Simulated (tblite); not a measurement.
# GFN1-xTB run of CH6GeO (Ge(OMe)H3)

What is the vertical ionisation energy of CH6GeO (Ge(OMe)H3) at GFN1-xTB? 

Program for the calculation: tblite 0.8.0.

### 1 The system as given

The species is CH6GeO (9 atoms), meant as a singlet with charge 0. As SMILES, `[H][Ge]([H])([H])[O]C`. Geometry: a GFN2-xTB relaxation, a rough one for these elements and not checked as a minimum.

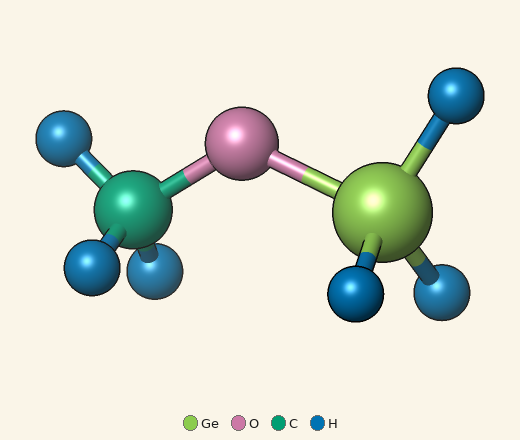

The structure, seen from a chosen angle (germanium green, oxygen pink, carbon teal, hydrogen blue).

### 2 Energy and gradient at GFN1-xTB

The input, calc.py:

```python
# GFN1-xTB energy and gradient with ASE
import json
import numpy as np
from ase import Atoms
from ase.units import Bohr
from tblite.ase import TBLite
from ase.units import kJ, mol as mol_
from ase.units import Debye

mol = Atoms(["Ge", "O", "C", "H", "H", "H", "H", "H", "H"], positions=Bohr * np.array([
    [-0.712465, 1.134743, -2.298153],
    [-0.546452, 0.892083, 0.993637],
    [0.660743, -1.051349, 2.361099],
    [-0.148381, -2.902411, 1.931357],
    [0.381044, -0.647288, 4.363453],
    [2.687209, -1.110384, 1.964616],
    [1.904277, 1.271351, -3.404890],
    [-2.155459, 3.530859, -2.531628],
    [-2.070516, -1.117603, -3.379473],
]))
start = mol.get_positions()

mol.calc = TBLite(method="GFN1-xTB", accuracy=0.1, spin_polarization=1.0, verbosity=0)
print(f"E: {mol.get_potential_energy() / (kJ / mol_):.6f} kJ/mol")
print(f"Dipole: {np.linalg.norm(mol.get_dipole_moment()) / Debye:.4f} D")
print("Charges:", np.round(mol.get_charges(), 4))
print("Forces (eV/angstrom):")
for a, F in zip(mol, mol.get_forces()):
    print(f"{a.symbol:<2} {F[0]:11.6f} {F[1]:11.6f} {F[2]:11.6f}")
json.dump(dict(energy=mol.get_potential_energy(), forces=mol.get_forces().tolist(), dipole=mol.get_dipole_moment().tolist(), charges=mol.get_charges().tolist(),
               symbols=mol.get_chemical_symbols(), start=start.tolist(), final=mol.positions.tolist()), open("results.json", "w"))
```

Run with:

```bash
$ python calc.py
```

What it wrote:

```text
E: -30749.747809 kJ/mol
Dipole: 1.8506 D
Charges: [ 0.3308 -0.4785  0.1875  0.0201  0.03    0.0204 -0.0423 -0.0259 -0.0421]
Forces (eV/angstrom):
Ge   -0.008559    0.018016   -0.714399
O    -0.149124    0.238824    0.380177
C     0.010198   -0.005726    0.197047
H    -0.017954   -0.186455   -0.027113
H     0.052229   -0.081689    0.152953
H     0.171687   -0.071669   -0.019533
H    -0.237840   -0.008087    0.073862
H     0.059887   -0.102619   -0.113197
H     0.119476    0.199405    0.070202
```

It took 0.26 s on 1 thread of Intel Xeon at 2.70GHz, shared host.

### 3 The doublet cation

The input, calc.py:

```python
import json
import numpy as np
from tblite.interface import Calculator

symbols = ["Ge", "O", "C", "H", "H", "H", "H", "H", "H"]
numbers = np.array([32, 8, 6, 1, 1, 1, 1, 1, 1])
positions = np.array([
    [-0.377020, 0.600480, -1.216130],
    [-0.289170, 0.472070, 0.525810],
    [0.349650, -0.556350, 1.249440],
    [-0.078520, -1.535890, 1.022030],
    [0.201640, -0.342530, 2.309040],
    [1.422010, -0.587590, 1.039630],
    [1.007700, 0.672770, -1.801790],
    [-1.140620, 1.868450, -1.339680],
    [-1.095670, -0.591410, -1.788340],
]) / 0.5291772  # angstrom to bohr

xtb = Calculator("GFN1-xTB", numbers, positions, charge=1, uhf=1)
xtb.set("accuracy", 0.1)
xtb.add("spin-polarization", 1.0)
res = xtb.singlepoint()

print(f"Energy: {res.get('energy'):.8f} Eh")
eps = np.atleast_2d(res.get("orbital-energies")) * 27.211386
occ = np.atleast_2d(res.get("orbital-occupations"))
filled = occ.sum(axis=0) if eps.shape[0] == 1 else occ[0]
homo = np.nonzero(filled > 0.5)[0].max()
print(f"HOMO {eps[0, homo]:.4f} eV")
if homo + 1 < eps.shape[1]:
    print(f"LUMO {eps[0, homo + 1]:.4f} eV, gap {eps[0, homo + 1] - eps[0, homo]:.4f} eV")
mu = res.get("dipole") * 2.541746
print(f"Dipole moment: {np.linalg.norm(mu):.4f} D, components " + " ".join(f"{c:.4f}" for c in mu))
q = res.get("charges")
g = res.get("gradient")
print("atom     charge      dE/dx        dE/dy        dE/dz   (Eh/bohr)")
for i, s in enumerate(symbols):
    print(f"{s:<2}{i + 1:<3} {q[i]:9.4f} {g[i, 0]:12.7f} {g[i, 1]:12.7f} {g[i, 2]:12.7f}")
print(f"gradient norm {np.linalg.norm(g):.6f} Eh/bohr")
out = {k: np.asarray(res.get(k)).tolist() for k in ("energy", "gradient", "charges", "dipole", "orbital-energies", "orbital-occupations")}
out.update(symbols=symbols, positions=(positions * 0.529177210903).tolist())
json.dump(out, open("results.json", "w"))
```

Run with:

```bash
$ python calc.py
```

What it wrote:

```text
------------------------------------------------------------
  cycle        total energy    energy error   density error
------------------------------------------------------------
      1     -10.64449398227  -1.0728534E+01   3.7507785E-01
      2     -10.56464196949   7.9852013E-02   2.5325822E-01
      3     -10.83423565330  -2.6959368E-01   2.0753132E-01
      4     -11.12042362604  -2.8618797E-01   8.6262827E-02
      5     -11.14266737799  -2.2243752E-02   4.7114648E-02
      6     -11.14454639865  -1.8790207E-03   2.2972932E-02
      7     -11.14408242680   4.6397185E-04   3.0003025E-02
      8     -11.14585264339  -1.7702166E-03   1.5833676E-02
      9     -11.14619821098  -3.4556759E-04   3.3290743E-03
     10     -11.14619915019  -9.3920525E-07   2.5886064E-03
     11     -11.14619606490   3.0852841E-06   3.0520148E-03
     12     -11.14621392987  -1.7864963E-05   9.3977660E-04
     13     -11.14621650502  -2.5751501E-06   3.6397088E-04
     14     -11.14621632835   1.7666211E-07   3.2262402E-04
     15     -11.14621669005  -3.6169601E-07   7.5417458E-05
     16     -11.14621668842   1.6280808E-09   7.4274094E-05
     17     -11.14621669766  -9.2373451E-09   1.8885346E-05
     18     -11.14621669901  -1.3478552E-09   8.2840163E-06
     19     -11.14621669933  -3.2704328E-10   3.4263016E-06
     20     -11.14621669941  -7.4631856E-11   6.8690762E-07
------------------------------------------------------------

 total:                                   0.016 sec
Energy: -11.14621670 Eh
HOMO -18.6448 eV
LUMO -13.0052 eV, gap 5.6396 eV
Dipole moment: 3.2976 D, components 0.4927 -0.8824 -3.1389
atom     charge      dE/dx        dE/dy        dE/dz   (Eh/bohr)
Ge1      0.5360    0.0062016   -0.0112119    0.0078384
O 2     -0.3811   -0.0108878    0.0178885   -0.0042075
C 3      0.2032    0.0105579   -0.0164848   -0.0082247
H 4      0.1089    0.0002442    0.0053558    0.0029254
H 5      0.1091   -0.0006853    0.0007759   -0.0044388
H 6      0.1110   -0.0050668    0.0019908    0.0025230
H 7      0.1144   -0.0036289    0.0012234    0.0005808
H 8      0.0808    0.0022617   -0.0034395    0.0023372
H 9      0.1179    0.0010035    0.0039018    0.0006661
gradient norm 0.035789 Eh/bohr
```

Wall time 0.27 s (1 thread of Intel Xeon at 2.70GHz, shared host).

### 4 Results

Level: GFN1-xTB.

```
                                          quantity         value
                      singlet CH6GeO: total energy  -11.71196 Eh
                     singlet CH6GeO: dipole moment        1.85 D
          singlet CH6GeO: largest force on an atom    0.715 eV/Å
                      doublet cation: total energy  -11.14622 Eh
              doublet cation: HOMO energy (α spin)     -18.64 eV
              doublet cation: LUMO energy (α spin)     -13.01 eV
          doublet cation: largest force on an atom    1.098 eV/Å
vertical ionisation energy (to the doublet cation)     15.395 eV
```

**Reading.** Removing an electron at fixed nuclei costs 15.39 eV (1485 kJ/mol). The largest force (singlet CH6GeO) is 0.71 eV/Å: the shape isn't a stationary point for this species at this level. xTB total energies overstate such differences by several eV unless an empirical shift is taken off; none is applied here.
